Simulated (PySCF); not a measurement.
```yaml
atoms:
  - { symbol: C, position_ang: [2.9802, 0.3623, 0.2057] }
  - { symbol: C, position_ang: [1.5339, -0.0502, 0.1250] }
  - { symbol: P, position_ang: [0.2826, 1.1345, -0.0821] }
  - { symbol: C, position_ang: [-1.0313, -0.0426, -0.0820] }
  - { symbol: Si, position_ang: [-2.7981, 0.4955, -0.2705] }
  - { symbol: C, position_ang: [-0.6466, -1.3562, 0.0676] }
  - { symbol: P, position_ang: [1.0448, -1.7221, 0.2361] }
  - { symbol: H, position_ang: [3.5655, -0.1018, -0.5920] }
  - { symbol: H, position_ang: [3.0637, 1.4465, 0.1127] }
  - { symbol: H, position_ang: [3.4218, 0.0598, 1.1584] }
  - { symbol: H, position_ang: [-3.0790, 1.1942, -1.5392] }
  - { symbol: H, position_ang: [-3.2611, 1.4113, 0.7894] }
  - { symbol: H, position_ang: [-3.7052, -0.6678, -0.2332] }
  - { symbol: H, position_ang: [-1.3719, -2.1641, 0.0819] }
```

Geometry: GFN2-xTB.

All numbers below come from PBE0/pcSseg-1, SCF density, gas phase, non-relativistic in PySCF.

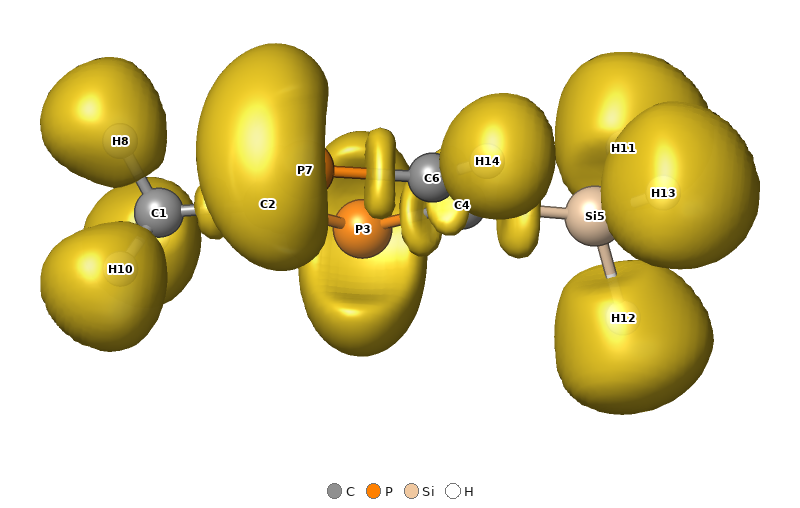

C$_{4}$H$_{7}$P$_{2}$Si (charge −1). Isosurface of the electron localisation function at 0.85 (yellow), seen from one side. Core shells and regions of very low density are left out.

> Identify the bonds, lone pairs and shells in this picture.

The surface consists of two regions between bonded C–C atoms (shared pairs), four regions between bonded C–P atoms (shared pairs), one region between bonded C–Si atoms (shared pairs), seven regions around hydrogen nuclei and two lobes on P, pointing away from the bonds (lone pairs).

Values along some short contacts:
C–C (1.38 Å): the ELF peaks at about 0.95 between the atoms, as expected for a covalent bond. C–P (1.74 Å): the ELF peaks at about 0.90 between the atoms; localised, covalent bonding.

Timing: the PBE0/pcSseg-1 NMR shielding run behind this (14 atoms in its input) took 25 s of wall time on one thread of Arm Neoverse V2, with a peak memory of 0.94 GiB. The host was shared with other jobs, which can slow a run.
